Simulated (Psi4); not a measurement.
# C2H5InO (SMILES C[C](=O)[InH2]): a chain of runs

Aim: a series of 16 runs (M06-2X/def2-SVP, UM06-2X/def2-SVP) of C2H5InO and its partners. 

Program for the calculation: Psi4 1.11.

## (1) The molecule

C2H5InO: 9 atoms, total charge 0, spin state singlet. As SMILES, `C[C](=O)[InH2]`. The coordinates come from a PBE0-D4/def2-TZVP relaxation.

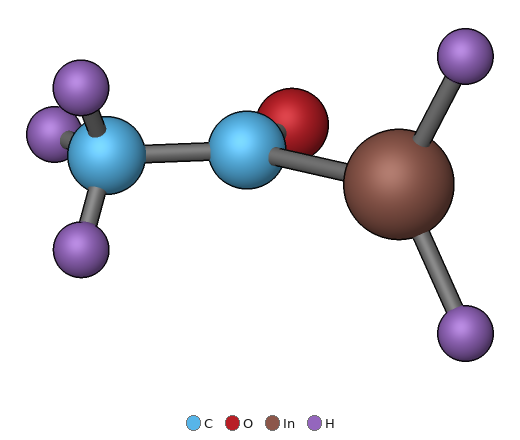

The structure, seen from a chosen angle (carbon blue, oxygen red, indium brown, hydrogen purple).

## (2) The energy at M06-2X/def2-SVP (density fitting, core potential) (run 1)

input.dat

```
memory 1600 MB

molecule system {
  0 1
  C      0.344400     1.188000    -0.839100
  C      0.607000    -0.087100    -0.096200
  O      1.705800    -0.590300    -0.051600
  In    -0.847800    -1.304800     1.038800
  H      1.255300     1.565500    -1.309800
  H     -0.427200     1.011100    -1.595100
  H     -0.058700     1.931600    -0.144300
  H     -1.599800    -2.644700     0.254600
  H     -0.978900    -1.069400     2.742600
  units angstrom
  symmetry c1
}


e_tot, wfn = energy("m06-2x/def2-SVP", return_wfn=True)
```

Launch:

```
$ psi4 input.dat output.dat -n 1
```

output.dat, cut to the lines that bear on the results:

```text
[...]
    !!!  WARNING: ECP capability is in beta. Please check occupations closely.  !!!
[...]
  Running in c1 symmetry.
[...]
  Nuclear repulsion =  172.106924014638622
[...]
  Multiplicity = 1
[...]
  Nalpha       = 23
  Nbeta        = 23
[...]
    Number of basis functions: 93
[...]
   @DF-RKS iter   1:  -344.07428222736684   -1.20073e+00   6.25912e-03 DIIS/ADIIS
[...]
   @DF-RKS iter   9:  -344.25668799538829   -2.28836e-07   8.73467e-07 DIIS
[...]
    Orbital Energies [Eh]
    ---------------------
    Doubly Occupied:
       1A    -19.635890     2A    -10.631151     3A    -10.557607
       4A     -4.888369     5A     -3.271369     6A     -3.259435
       7A     -3.259126     8A     -1.156993     9A     -0.891383
      10A     -0.884225    11A     -0.882711    12A     -0.879694
      13A     -0.879629    14A     -0.830893    15A     -0.609826
      16A     -0.541962    17A     -0.513696    18A     -0.509771
      19A     -0.465441    20A     -0.432130    21A     -0.417380
      22A     -0.341222    23A     -0.269230
[...]
  @DF-RKS Final Energy:  -344.25668799538829
   => Energetics <=
    Nuclear Repulsion Energy =            172.1069240146386221
    One-Electron Energy =                -885.6963878551939615
    Two-Electron Energy =                 387.6692242262628838
    DFT Exchange-Correlation Energy =     -18.3364483810958241
    Empirical Dispersion Energy =           0.0000000000000000
    VV10 Nonlocal Energy =                  0.0000000000000000
    Total Energy =                       -344.2566879953882903
[...]
 Multipole Moments:
 ------------------------------------------------------------------------------------
     Multipole            Electronic (a.u.)      Nuclear  (a.u.)        Total (a.u.)
 ------------------------------------------------------------------------------------
 L = 1.  Multiply by 2.5417464519 to convert [e a0] to [Debye]
 Dipole X            :        -33.2344955           32.4147416           -0.8197539
 Dipole Y            :        -31.7064213           32.2816907            0.5752694
 Dipole Z            :         28.3970314          -28.5561263           -0.1590948
 Magnitude           :                                                    1.0140229
[...]
```

Wall time 14 s (1 thread of Intel Xeon Platinum 8259CL at 2.50GHz (Skylake/Cascade Lake), shared host); peak memory 1.3 GiB.

## (3) The distorted shape: the energy at M06-2X/def2-SVP (density fitting, core potential) (run 2)

calc.py

```python
import psi4

psi4.set_memory('1600 MB')
psi4.set_num_threads(1)
psi4.set_output_file('c2h5ino.out', False)

molecule = psi4.geometry("""
C      0.23838895     1.89977758    -1.26389797
C      0.73463103    -0.50981220     0.13997957
O      2.81106210    -1.46072239     0.22426136
In    -1.60210981    -2.46571465     1.96304750
H      1.95974048     2.61314919    -2.15339205
H     -1.21972373     1.56548503    -2.69253092
H     -0.52335965     3.30497792     0.04908375
H     -3.02318385    -4.99775868     0.48112427
H     -1.84985290    -2.02087312     5.18276287
units au
symmetry c1
""")

result = psi4.energy("m06-2x/def2-SVP", molecule=molecule)
print('E =', round(result, 9))
```

Launch:

```
$ python calc.py
```

c2h5ino.out, cut to the lines that bear on the results:

```text
[...]
    !!!  WARNING: ECP capability is in beta. Please check occupations closely.  !!!
[...]
  Running in c1 symmetry.
[...]
  Nuclear repulsion =  184.319344924229853
[...]
  Multiplicity = 1
[...]
  Nalpha       = 23
  Nbeta        = 23
[...]
    Number of basis functions: 93
[...]
   @DF-RKS iter   1:  -344.03246011505848   -9.36120e-01   6.22318e-03 ADIIS/DIIS
[...]
   @DF-RKS iter   9:  -344.21747518802971   -1.31505e-07   6.72716e-07 DIIS
[...]
    Orbital Energies [Eh]
    ---------------------
    Doubly Occupied:
       1A    -19.648277     2A    -10.625948     3A    -10.561209
       4A     -4.888212     5A     -3.270510     6A     -3.261632
       7A     -3.258256     8A     -1.175342     9A     -0.906359
      10A     -0.889232    11A     -0.884731    12A     -0.883609
      13A     -0.880945    14A     -0.835420    15A     -0.628022
      16A     -0.561235    17A     -0.524325    18A     -0.521315
      19A     -0.469751    20A     -0.444364    21A     -0.411407
      22A     -0.336282    23A     -0.284165
[...]
  @DF-RKS Final Energy:  -344.21747518802971
   => Energetics <=
    Nuclear Repulsion Energy =            184.3193449242298527
    One-Electron Energy =                -909.7323191166013885
    Two-Electron Energy =                 399.5704327749045319
    DFT Exchange-Correlation Energy =     -18.3749337705627269
    Empirical Dispersion Energy =           0.0000000000000000
    VV10 Nonlocal Energy =                  0.0000000000000000
    Total Energy =                       -344.2174751880297094
[...]
 Multipole Moments:
 ------------------------------------------------------------------------------------
     Multipole            Electronic (a.u.)      Nuclear  (a.u.)        Total (a.u.)
 ------------------------------------------------------------------------------------
 L = 1.  Multiply by 2.5417464519 to convert [e a0] to [Debye]
 Dipole X            :        -28.7152839           28.0316490           -0.6836349
 Dipole Y            :        -27.8756981           28.6129267            0.7372286
 Dipole Z            :         24.8408861          -25.1365308           -0.2956447
 Magnitude           :                                                    1.0479831
[...]
```

On the terminal:

```text
E = -344.217475188
```

Wall time 15 s (1 thread of Intel Xeon Platinum 8259CL at 2.50GHz (Skylake/Cascade Lake), shared host); peak memory 1.3 GiB.

Runs 3 to 10 aren't shown in full; the table further down has their settings and results.

## (4) The distorted shape: a single-point energy at UM06-2X/def2-SVP (density fitting, core potential) (run 11)

c2h5ino.dat

```
memory 1.6 GB

molecule mol {
  0 1
  C      2.090178     2.649255    -2.201114
  C      2.352778     1.374155    -1.458214
  O      3.451578     0.870955    -1.413614
  In    -0.847800    -1.304800     1.038800
  H      3.001078     3.026755    -2.671814
  H      1.318578     2.472355    -2.957114
  H      1.687078     3.392855    -1.506314
  H     -1.599800    -2.644700     0.254600
  H     -0.978900    -1.069400     2.742600
  symmetry c1
}

set basis def2-SVP
set reference uks
set guess_mix true

set reference uhf
set stability_analysis follow
set max_attempts 5
energy('scf')
set reference uks
set stability_analysis none
set guess read
set guess_mix false

e_tot, wfn = energy('m06-2x', return_wfn=True)
```

Launch:

```
$ psi4 -n 1 c2h5ino.dat c2h5ino.out
```

c2h5ino.out, cut to the lines that bear on the results:

```text
[...]
    !!!  WARNING: ECP capability is in beta. Please check occupations closely.  !!!
[...]
  Running in c1 symmetry.
[...]
  Nuclear repulsion =  126.552250921825163
[...]
  Multiplicity = 1
[...]
  Nalpha       = 23
  Nbeta        = 23
[...]
    Number of basis functions: 93
[...]
   @DF-UHF iter   1:  -342.15726444442583   -1.78851e+00   5.43088e-03 ADIIS/DIIS
[...]
    !!!  WARNING: ECP capability is in beta. Please check occupations closely.  !!!
[...]
   @DF-UKS iter   9:  -344.17796892710425   -1.15174e-07   9.47659e-07 DIIS
[...]
   @S^2 Observed:                9.858025148E-01
[...]
    Orbital Energies [Eh]
    ---------------------
    Alpha Occupied:
       1A    -19.672691     2A    -10.645327     3A    -10.582431
       4A     -4.879933     5A     -3.260485     6A     -3.252715
       7A     -3.249266     8A     -1.168512     9A     -0.880206
      10A     -0.875258    11A     -0.872603    12A     -0.871768
      13A     -0.867972    14A     -0.841528    15A     -0.608602
      16A     -0.524526    17A     -0.521087    18A     -0.514072
      19A     -0.466996    20A     -0.447772    21A     -0.413830
      22A     -0.345612    23A     -0.225129
    Alpha Virtual:
      24A     -0.044611    25A     -0.034525    26A      0.033790
[...]
  @DF-UKS Final Energy:  -344.17796892710425
   => Energetics <=
    Nuclear Repulsion Energy =            126.5522509218251628
    One-Electron Energy =                -794.3797734453421526
    Two-Electron Energy =                 341.9191570253676673
    DFT Exchange-Correlation Energy =     -18.2696034289549019
    Empirical Dispersion Energy =           0.0000000000000000
    VV10 Nonlocal Energy =                  0.0000000000000000
    Total Energy =                       -344.1779689271042457
[...]
 Multipole Moments:
 ------------------------------------------------------------------------------------
     Multipole            Electronic (a.u.)      Nuclear  (a.u.)        Total (a.u.)
 ------------------------------------------------------------------------------------
 L = 1.  Multiply by 2.5417464519 to convert [e a0] to [Debye]
 Dipole X            :        -67.8225116           67.4750242           -0.3474874
 Dipole Y            :        -60.7415661           61.6279267            0.8863606
 Dipole Z            :         55.4347174          -55.9093154           -0.4745979
 Magnitude           :                                                    1.0637791
[...]
```

It took 22 s on 1 thread of Intel Xeon Platinum 8259CL at 2.50GHz (Skylake/Cascade Lake), shared host; peak memory 1.1 GiB.

Runs 12 to 15 aren't shown in full; the table further down has their settings and results.

(Continued in part 2 of 2.)
